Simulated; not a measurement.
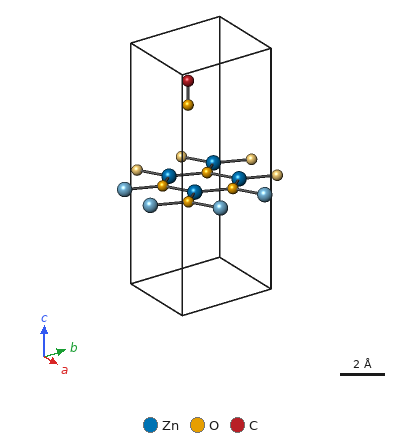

Fig. 1: The structure as given in the input (ball-and-stick view of the cell of the calculation, with the vacuum cut short, seen slightly off an axis; neighbours outside the cell are drawn fainter). Near neighbours in the crystal (not all of them lie inside the picture): Zn has 3 O at 1.89 Å; O has 3 Zn at 1.89 Å; O has 1 C at 1.15 Å; C has 1 O at 1.15 Å.

**Zn4CO5: a failed or faulty run and its cure**

System: Zn4CO5 (slab, 10 atoms in the cell).
Method of run 1: DFT, PBE, dispersion d3bj, plane waves, PAW, PAW set soft_1.

Text and figures count atoms from 1; the logs count them from 0 in places.

Input file, run 1:
```yaml
crystal:
  lattice:
    - [6.5437015306, 1.0e-10, 0.0]
    - [-3.2718507653, 5.6670117602, 0.0]
    - [0.0, 0.0, 18.75]
  atoms:
    - { symbol: Zn, position: [0.1666666667, 0.3333333333, 0.2133333333] }
    - { symbol: Zn, position: [0.1666666667, 0.8333333333, 0.2133333333] }
    - { symbol: Zn, position: [0.6666666667, 0.3333333333, 0.2133333333] }
    - { symbol: Zn, position: [0.6666666667, 0.8333333333, 0.2133333333] }
    - { symbol: O, position: [0.3333333333, 0.1666666667, 0.2133333333] }
    - { symbol: O, position: [0.3333333333, 0.6666666667, 0.2133333333] }
    - { symbol: O, position: [0.8333333333, 0.1666666667, 0.2133333333] }
    - { symbol: O, position: [0.8333333333, 0.6666666667, 0.2133333333] }
    - { symbol: O, position: [0.25, 0.5, 0.3893333333] }
    - { symbol: C, position: [0.25, 0.5, 0.4506666667] }
basis:
  ecutwfc: "400 K"
kpoints:
  mp_grid: { grid: [6, 6, 1] }
hamiltonian:
  xc: pbe
  pseudopotentials: { kind: paw, paw: { folder: soft_1 } }
  dispersion: d3bj
scf:
  occupations: { method: gaussian, width: 0.05 }
  max_iter: 75
output:
  forces: true
  eigenvalues: true
efield:
  axis: 3
  dipole_correction: true
  ramp_width: 0.04
```

Launched with:
```bash
dft run input.yaml --threads 1 --pin off --max-ram 3072MiB --backend cpu --events-out ev --progress --plain --runs-dir out
```

Hardware: 1 thread of Intel Xeon (Granite Rapids), 32 GiB of memory available, shared host.

Output (run 1):
```
Error: inconsistent input (basis.ecutwfc, kpoints): the smallest per-k basis holds n_pw = 0 plane waves (k-point 1, counted from 0 among those solved) but the deck needs at least 42 band(s) per channel, and no run solves more bands than the smallest per-k basis has plane waves; raise basis.ecutwfc until the smallest per-k basis, which caps the automatic band count, holds at least 42 plane waves
```

**What should be changed in this input?**

This input holds a deliberate fault: a cutoff in the wrong unit (`basis.ecutwfc`). The program refused the input: “inconsistent input (basis.ecutwfc, kpoints): the smallest per-k basis holds n_pw = 0 plane waves (k-point 1, counted from 0 among those solved) but the deck needs at least 42 band(s) per channel, and no run solves more bands than the smallest per-k basis has plane waves …”

A run of the same system that converges differs from this input as follows (lines with − go, lines with + come):
```diff
-  ecutwfc: "400 K"
+  ecutwfc: 420
-  max_iter: 75
```

Output, shortened to warnings, some set-up lines, iterations and results (run 2):
```
Basis set: ecut = 420 eV, 13503 PW (Γ), exchange–correlation on 90×90×256 points (8 copies of the dense FFT grid, shifted against one another)
Symmetry: 2 space group operations
k-points: 13 of 36 (time reversal used)
[...]
SCF iter   1: F=—  HF=-16372.102796 eV  |F-HF|=—  |Δ(HF+E_count)|=         —  Δρ=6.57e-2  dr2=3.27e1  ethr=3.10e-3  p=-0.000 e·Å  D=-4.67e-6 V/Å  ΔV_dip=0.00 eV  …
SCF iter   2: F=—  HF=-16364.477697 eV  |F-HF|=—  |Δ(HF+E_count)|=    7.63e0  Δρ=4.12e-2  dr2=6.17e0  ethr=3.10e-3  p=0.053 e·Å  D=1.37e-2 V/Å  ΔV_dip=-0.26 eV  …
SCF iter   3: F=—  HF=-16363.129825 eV  |F-HF|=—  |Δ(HF+E_count)|=    1.35e0  Δρ=1.11e-2  dr2=6.64e-1  ethr=3.10e-3  p=-0.025 e·Å  D=-6.47e-3 V/Å  ΔV_dip=0.12 eV  …
SCF iter   4: F=—  HF=-16363.046908 eV  |F-HF|=—  |Δ(HF+E_count)|=   8.29e-2  Δρ=8.17e-3  dr2=3.72e-1  ethr=8.10e-4  p=0.019 e·Å  D=4.92e-3 V/Å  ΔV_dip=-0.09 eV  …
SCF iter   5: F=—  HF=-16362.970773 eV  |F-HF|=—  |Δ(HF+E_count)|=   7.61e-2  Δρ=1.83e-3  dr2=1.98e-2  ethr=4.53e-4  p=-0.030 e·Å  D=-7.89e-3 V/Å  ΔV_dip=0.15 eV  …
SCF iter   6: F=—  HF=-16362.967999 eV  |F-HF|=—  |Δ(HF+E_count)|=   2.77e-3  Δρ=5.83e-4  dr2=1.52e-3  ethr=2.41e-5  p=-0.022 e·Å  D=-5.84e-3 V/Å  ΔV_dip=0.11 eV  …
SCF iter   7: F=—  HF=-16362.967983 eV  |F-HF|=—  |Δ(HF+E_count)|=   1.59e-5  Δρ=2.57e-4  dr2=5.16e-4  ethr=1.86e-6  p=-0.024 e·Å  D=-6.17e-3 V/Å  ΔV_dip=0.12 eV  …
SCF iter   8: F=—  HF=-16362.968051 eV  |F-HF|=—  |Δ(HF+E_count)|=   6.80e-5  Δρ=7.30e-5  dr2=2.08e-5  ethr=6.29e-7  p=-0.024 e·Å  D=-6.13e-3 V/Å  ΔV_dip=0.11 eV  …
SCF iter   9: F=—  HF=-16362.968050 eV  |F-HF|=—  |Δ(HF+E_count)|=   9.04e-7  Δρ=3.30e-5  dr2=8.18e-6  ethr=2.54e-8  p=-0.024 e·Å  D=-6.13e-3 V/Å  ΔV_dip=0.11 eV  …
SCF iter  10: F=—  HF=-16362.968049 eV  |F-HF|=—  |Δ(HF+E_count)|=   7.34e-7  Δρ=2.25e-5  dr2=3.16e-6  ethr=9.97e-9  p=-0.023 e·Å  D=-6.11e-3 V/Å  ΔV_dip=0.11 eV  …
SCF iter  11: F=-16362.968048 eV  HF=-16362.968048 eV  |F-HF|=5.07e-8  |Δ(HF+E_count)|=   5.91e-7  Δρ=3.34e-6  dr2=7.12e-8  ethr=1.22e-10  p=-0.023 e·Å  D=-6.10e-3 V/Å  …
SCF 1 converged in 11 iterations: F = -16362.968048 eV  dr2 = 7.12e-8
SCF converged after 11 iterations
Free energy (F): -16362.968048 eV
Harris-Foulkes:  -16362.968048 eV  (|F-HF|=5.07e-8)
Internal energy: -16362.968048 eV  (E = F + TS)
E sigma→0 (E₀):  -16362.968048 eV
Fermi energy:    -2.361442 eV
Dipole field:    D = -0.006096 V/Å  (p = -0.023424 e·Å, saw-weighted, corrected)
Work function:   Φ+ = 4.4468 eV   Φ− = 4.3326 eV
Levels:          The Fermi level and band energies are counted from a zero that moves with the ramp; work functions are not
--- Per-component energies (eV) ---
  E_band       = -756.190792
  E_kinetic    = 1497.772293
  E_local      = -44400.448774  (includes V_loc(G=0)·N_el)
  E_nonlocal   = 3583.517718
  E_hartree    = 20589.637506
  E_xc         = -707.545466
  E_vxc        = -703.247320  (∫ρ·V_xc dr)
  E_paw        = -8509.596391  (= ΣΔE_a)
  E_vpaw       = -1912.159901  (= ΣTr[D̂ρ^β])
  E_aug_tail   = 0.002829  (compensation charges beyond the density's cutoff)
  E_efield     = 0.000071  (sawtooth field / dipole correction)
  E_vefield    = -0.882847  (∫n·V_field dr)
  E_ewald      = 11584.429085
  E_disp       = -0.736918  (pairwise vdW)
  E_smearing   = -0.000000  (= −TS)
  E_closure    = -0.000000  (closes the sum)
  Σ components = -16362.968048   (vs F -16362.968048, Δ=0.00e0)
--- Forces (eV/Å), atoms counted from 1 ---
  atom   1  Zn    -0.00000000     0.02054788     0.01655053
  atom   2  Zn     0.02221478    -0.01043369    -0.00330885
  atom   3  Zn     0.00000000    -0.00289081    -0.00177494
  atom   4  Zn    -0.02221478    -0.01043369    -0.00330885
  atom   5  O      0.00404173    -0.00283850     0.01058168
  atom   6  O     -0.00000000     0.02161425    -0.03200788
  atom   7  O     -0.00404173    -0.00283850     0.01058168
  atom   8  O     -0.00000000     0.00015007     0.01373241
  atom   9  O      0.00000000    -0.01755660     1.54638083
  atom  10  C     -0.00000000     0.00468107    -1.55743335
  max |Σ_I F_I| component: 6.74e-6 eV/Å
```

The two runs side by side:

| quantity | run 1 | run 2 |
| --- | --- | --- |
| outcome | refused | converged |
| free energy per atom (eV) | – | −1636.2968 |
| gap on the mesh (eV) | – | 1.66 |
| work function (eV) | – | 4.45 |
| largest force (eV/Å) | – | 1.557 |
| SCF iterations | – | 11 |
| irreducible k-points | – | 13 |
| plane waves at Γ | – | 13503 |
